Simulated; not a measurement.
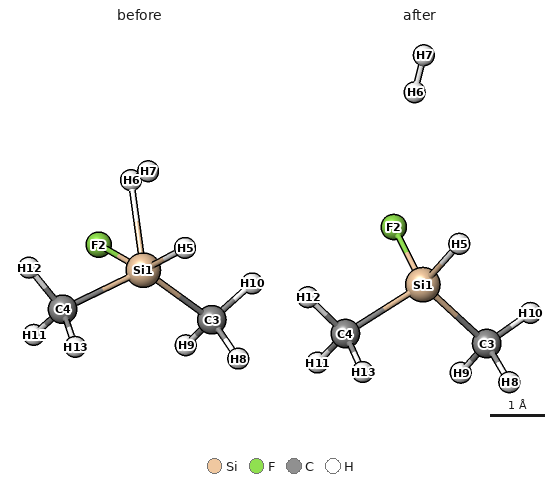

The structure of C2H9FSi (started from a transition state, displaced along its imaginary mode) before (left) and after (right) a relaxation, at one scale.

Style: ball-and-stick. Shown at a tilt.

Level of theory: RKS PBE0-D4/def2-TZVP. Set-up: force threshold 0.005 eV/Å; at most 200 steps.

> Summarise the run.

Over 29 accepted moves (31 points after the start) the energy falls by 223.3 kJ/mol. Largest force component: 5.8 eV/Å at the start, 0.0009 eV/Å at the end. The line search rejected the trial steps at points 13, 17 of the run, counted from 0. The forces were under the threshold at step 21 (counted from 0), but the run went on from there. The largest move after the best rigid fit is that of H7, 2.22 Å. By element the largest moves are H 2.22 Å, F 0.62 Å, C 0.46 Å, Si 0.27 Å. Near-neighbour distances that change, for instance: Si1–H7 1.866 → 4.347 Å, Si1–H6 1.816 → 3.693 Å, Si1–F2 1.766 → 1.610 Å, H6–H7 0.641 → 0.747 Å. Bond angles that change, for instance: F2–Si1–H5 148.6° → 106.4°, F2–Si1–C3 92.8° → 108.1°, C3–Si1–C4 125.2° → 112.8°.

The PBE0-D4/def2-TZVP run behind this (13 atoms in its input) needed 3.5 min on 4 threads of AMD EPYC. Command: `dft run in.yaml --threads 4 --pin off --events-out ev --progress --plain --max-ram 9574MiB`. The host was shared, and the program was a development build.
